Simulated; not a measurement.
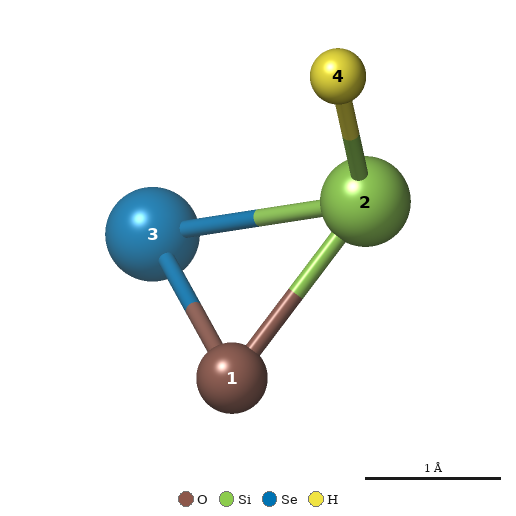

Numbered structure. State: neutral, doublet. Computed geometry: PBE0-D4/def2-TZVP optimisation. No frequency run is at hand to confirm it as a minimum.

List the bonds and their lengths.

```
   bond  length (Å)   order
 O1–Si2       1.647  single
 O1–Se3       1.940  single
Si2–Se3       2.213  single
 Si2–H4       1.506  single
```

Run time: the PBE0-D4/def2-TZVP relaxation behind this (4 atoms in its input) needed 32 s of wall time on 2 threads of Arm Neoverse V1. The host was shared, so the time is rough. The program was a development build.
